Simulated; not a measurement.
Single-point calculation of C

C (Fd-3m, 2 atoms in the cell), computed with DFT, PBE, plane waves, PAW, no spin polarisation.

The structure was made by a generator, so it may or may not be a known phase.

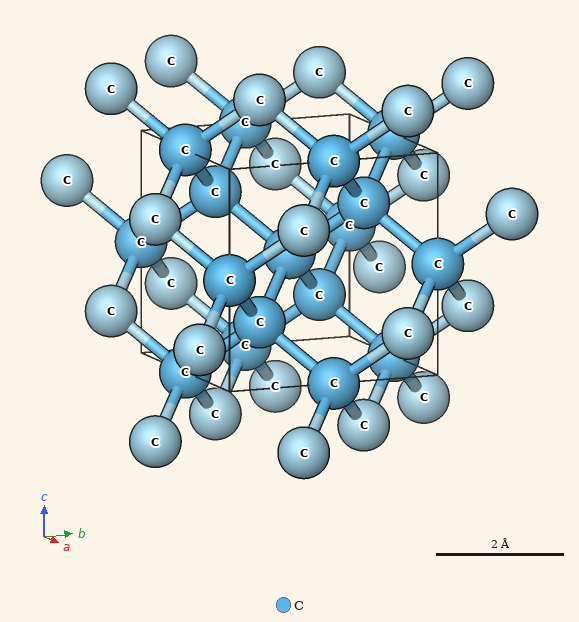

The structure as given in the input (ball-and-stick view of the cell 4 times as large as that of the calculation, set on its symmetry axes, seen slightly off an axis; neighbours outside the cell are drawn fainter). An atom can appear more than once, as a periodic image.

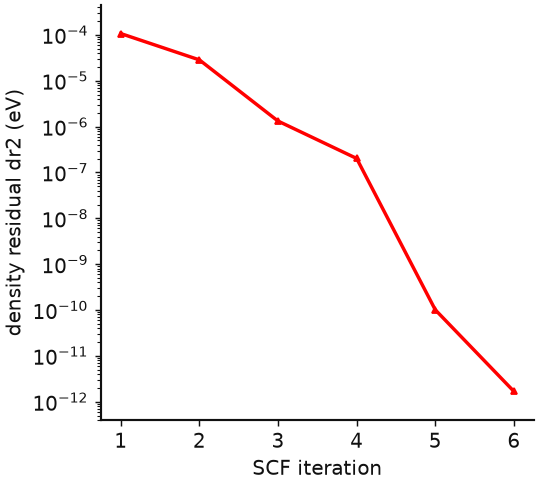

Convergence of the self-consistent field: density residual dr2 against the SCF iteration. The residual falls at every step.

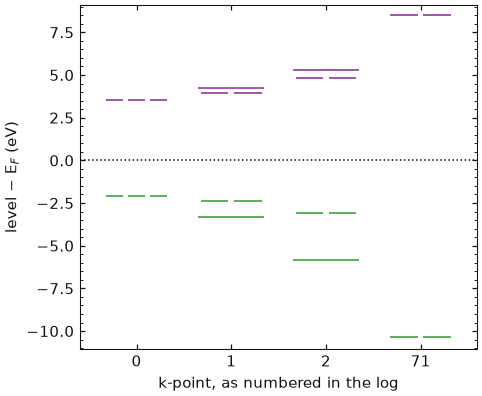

Kohn–Sham levels near the Fermi level (dotted) at the few k-points that the log prints; levels within 0.02 eV of each other stand side by side. Among these points the highest filled and lowest empty levels are 5.58 eV apart; the gap on the full mesh, 4.15 eV, has an edge at a point that isn't printed.

The input that produced these results follows, with the program's output.

### Input file
```yaml
crystal:
  lattice:
    - [0.0, 1.7857294603, 1.7857294603]
    - [1.7857294603, 0.0, 1.7857294603]
    - [1.7857294603, 1.7857294603, 0.0]
  atoms:
    - { symbol: C, position: [0.5, 0.5, 0.5] }
    - { symbol: C, position: [0.75, 0.75, 0.75] }
basis:
  ecutwfc: 420
kpoints:
  mp_grid: { grid: [12, 12, 12] }
hamiltonian:
  xc: pbe
scf:
  occupations: { method: gaussian, width: 0.02 }
  algorithm: density_mixing
output:
  forces: true
  eigenvalues: true
  stress: true
```

Launched with:
```bash
dft run input.yaml --threads 1 --pin off --max-ram 2560MiB --backend cpu --events-out ev --progress --plain --runs-dir out
```

### Output
```
Engine: dft, x86_64-unknown-linux-gnu
Pseudopotentials: kind: paw
Pseudopotential: C, paw, valence charge 4, recommended cutoff 420 eV (normal), C.paw
Functional definition: PBE
  parameter kappa = 0.804
  parameter beta = 0.06672455060314922
  exchange = pbe_x(kappa = kappa, mu = beta*pi^2/3)
  correlation = pbe_c(beta = beta)
Crystal: 2 atoms, lattice volume = 11.389 Å³
Basis set: ecut = 420 eV, 229 PW (Γ), exchange–correlation on 36×36×36 points (8 copies of the dense FFT grid, shifted against one another)
Bands: 8, of which v1, the nominal top of the filled ones, is band 4 counted from 1 (3 counted from 0)
Symmetry: 48 space group operations
Space group: Fd-3m (ITA 227), of the structure as read, at distance tolerance 2.2e-5 Å
k-points: 72 of 1728
Non-local potential: C, projectors of the file, l = 0: 2, l = 1: 2, l = 2: 1
PAW form: soft (Blöchl's): semilocal exchange-correlation on the pseudo side does not see the compensation charge
PAW one-centre angular grid: C, 110 points (default); XC on 64 Gauss nodes
Initial density: superposition of atomic densities (neutral atoms: chi_scale 0, normalization atom), corrected by the library's trained network
Initial wavefunctions: pseudopotential atomic-orbital guess
Functional: x = pbe(κ = 0.804, μ = 0.2195149727645171), c = pbe(β = 0.06672455060314922)
SCF iter   1: F=—  HF=-501.615608 eV  |F-HF|=—  |Δ(HF+E_count)|=         —  Δρ=1.79e-3  dr2=1.07e-4  ethr=1.77e-3  ⟨swp⟩=5.2  Hψ=3782  notcnv=0
preconditioner: auto → none  [insulator: Δε(μ)=4.160 eV  Ē_g=19.573 eV  σ=0.020 eV  W_gap=1.00  n_scr=0 (ndim 8)  ℏωp=31.1 eV  f_vac=0.000  D(μ)=0.00/eV (n_scr^D=0)  ε∞_Penn≈3.5]
SCF iter   2: F=—  HF=-501.615701 eV  |F-HF|=—  |Δ(HF+E_count)|=   9.31e-5  Δρ=9.16e-4  dr2=2.85e-5  ethr=1.33e-6  ⟨swp⟩=2.1  Hψ=1397  notcnv=0
SCF iter   3: F=—  HF=-501.615751 eV  |F-HF|=—  |Δ(HF+E_count)|=   5.00e-5  Δρ=1.35e-4  dr2=1.32e-6  ethr=3.56e-7  ⟨swp⟩=2.1  Hψ=854  notcnv=0
SCF iter   4: F=—  HF=-501.615750 eV  |F-HF|=—  |Δ(HF+E_count)|=   4.62e-7  Δρ=5.78e-5  dr2=2.02e-7  ethr=1.65e-8  ⟨swp⟩=1.8  Hψ=738  notcnv=0
iter 5 did not close the SCF: its close was put off for the readings that it lacked (scf_convergence_deferred on its scf_iter line)
SCF iter   5: F=-501.615750 eV  HF=-501.615750 eV  |F-HF|=2.97e-10  |Δ(HF+E_count)|=   5.64e-9  Δρ=1.70e-6  dr2=1.01e-10  ethr=2.52e-9  ⟨swp⟩=2.4  Hψ=871  notcnv=0
SCF iter   6: F=-501.615750 eV  HF=-501.615750 eV  |F-HF|=5.57e-12  |Δ(HF+E_count)|=  4.89e-10  Δρ=2.18e-7  dr2=1.68e-12  ethr=1.26e-12  ⟨swp⟩=1.0  Hψ=1700  notcnv=0
SCF 1 converged in 6 iterations: F = -501.615750 eV  dr2 = 1.68e-12
  greatest PAW one-centre occupation: 0.643 electrons in one spin orbital (limit 2), on the C atom at site 1 (counted from 0), in its partial waves of l = 0
SCF converged after 6 iterations
Free energy (F): -501.615750 eV
Harris-Foulkes:  -501.615750 eV  (|F-HF|=5.57e-12)
Internal energy: -501.615750 eV  (E = F + TS)
E sigma→0 (E₀):  -501.615750 eV
Fermi energy:    15.320645 eV
--- Per-component energies (eV) ---
  E_band       = 34.329886
  E_kinetic    = 184.262727
  E_local      = -122.689446  (includes V_loc(G=0)·N_el)
  E_nonlocal   = 53.268629
  E_hartree    = 26.823975
  E_xc         = -97.360421
  E_vxc        = -120.863826  (∫ρ·V_xc dr)
  E_paw        = -198.419625  (= ΣΔE_a)
  E_vpaw       = -13.296168  (= ΣTr[D̂ρ^β])
  E_aug_tail   = 0.000018  (compensation charges beyond the density's cutoff)
  E_ewald      = -347.501607
  E_smearing   = -0.000000  (= −TS)
  E_closure    = -0.000000  (closes the sum)
  Σ components = -501.615750   (vs F -501.615750, Δ=0.00e0)
--- Forces (eV/Å), atoms counted from 1 ---
  atom   1  C      0.00000000    -0.00000000    -0.00000000
  atom   2  C      0.00000000     0.00000000     0.00000000
  max |Σ_I F_I| component: 2.59e-16 eV/Å
--- Stress (GPa, compression-positive) ---
        0.049014       0.000000      -0.000000
        0.000000       0.049014      -0.000000
       -0.000000       0.000000       0.049014
  P = ⅓ Tr σ = 0.0490 GPa (0.490 kbar)
--- Band table (eV; the first three rows and the last of 72) ---
  k-point 0: bands = ["-8.1808", "13.2452", "13.2452", "13.2452", "18.8280", "18.8280", "18.8280", "26.4328"]
  k-point 1: bands = ["-7.9891", "12.0213", "12.9228", "12.9228", "19.2489", "19.2489", "19.5379", "26.6024"]
  k-point 2: bands = ["-7.4163", "9.4977", "12.2232", "12.2232", "20.1635", "20.1635", "20.6118", "27.0920"]
  k-point 71: bands = ["1.2897", "1.2897", "4.9520", "4.9520", "23.8503", "23.8503", "25.4976", "25.4976"]
```

### Summary

| quantity | value |
| --- | --- |
| outcome | converged |
| space group (tolerance 0.01 Å) | Fd-3m (227) |
| electrons treated | 8 |
| free energy | −501.6158 eV |
| Fermi energy | 15.321 eV |
| gap on the k-point mesh | 4.15 eV |
| pressure | 0.05 GPa |
| largest force (length of the vector) | under 0.001 eV/Å |
| hardware | 1 thread of Intel Xeon @ 2.50GHz (Skylake/Cascade Lake), 189 GiB of memory available, shared host |
| wall time | 1.5 s |
| peak memory | 0.27 GiB |

### Notes

Settings chosen away from the usual ones: scf.algorithm set to density_mixing.
